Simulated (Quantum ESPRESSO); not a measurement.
# Match the bands to the compounds

PdTe₂ and PtTe₂ in single layers of one structure, both calculated in Quantum ESPRESSO with the PBE functional. They differ in one element alone, Pd and Pt, which stand in one column of the periodic table. Each panel has its zero at its own valence-band top.

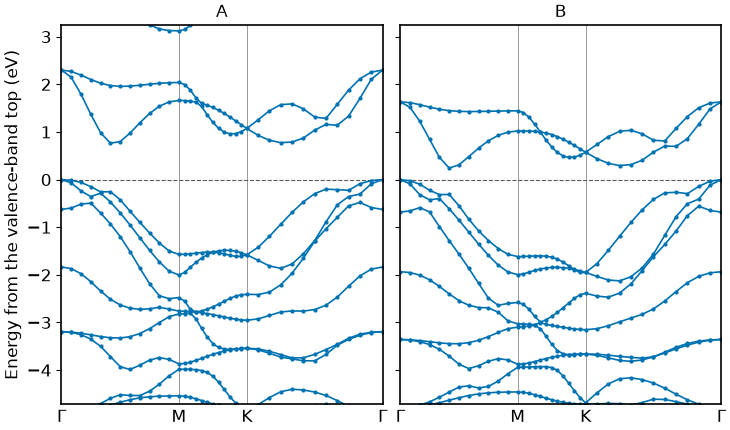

**Which panel shows which compound? The gap rises down the column in these runs.**

A is PtTe₂ and B is PdTe₂.

```
compound  a (Å)  gap on the path (eV)      kind  valence top                               conduction bottom
   PdTe₂   4.04                  0.24  indirect            Γ  between Γ and M (about 42 % of the way from Γ)
   PtTe₂   4.03                  0.76  indirect            Γ  between Γ and M (about 42 % of the way from Γ)
```

Both gaps are indirect on this path. Spin–orbit coupling is left out, which matters most for the heaviest of them.

Wall times in the study that this comes from, which may hold more runs than are used here (Quantum ESPRESSO's pw.x, PBE, 3 atoms, cutoff 40 Ry), on shared hosts:

| run | formula | k-mesh | hardware | wall time |
| --- | --- | --- | --- | --- |
| SCF | Te2Pd | 12×12×1 | 4 MPI ranks of Arm Neoverse V1 | 15 s |
| bands at fixed density | Te2Pd | – | 4 MPI ranks of Arm Neoverse V1 | 19 s |
| SCF | Te2Pt | 12×12×1 | 4 MPI ranks of Arm Neoverse V2 | 14 s |
| bands at fixed density | Te2Pt | – | 4 MPI ranks of Arm Neoverse V2 | 16 s |

Each time is that of one step. Some steps read the files of earlier runs, which need not all be listed here.

[This study's Quantum ESPRESSO runs used version 7.5.]
